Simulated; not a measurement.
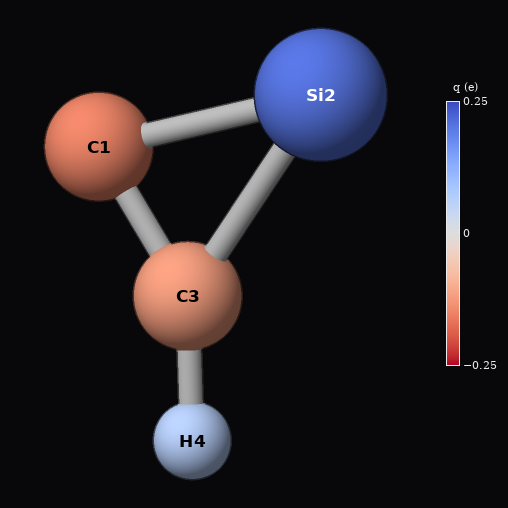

Atoms are coloured by their Mulliken charges. State: neutral, doublet. The geometry was computed by an optimisation with PBE-D4/def2-SVP. No frequency run is at hand to confirm it as a minimum. Level of theory: UKS PBE-D4/def2-SVP.

Give the Mulliken charges atom by atom.

```csv
atom,value (e)
C1,−0.15
Si2,0.20
C3,−0.12
H4,0.06
```

Mulliken values depend strongly on the basis set and can even reverse the polarity of a bond.

Cost: the run behind this (4 atoms in its input) took 5.5 s of wall time on 2 threads of Arm Neoverse V2. The host was shared, so the time is rough. The program was a development build.
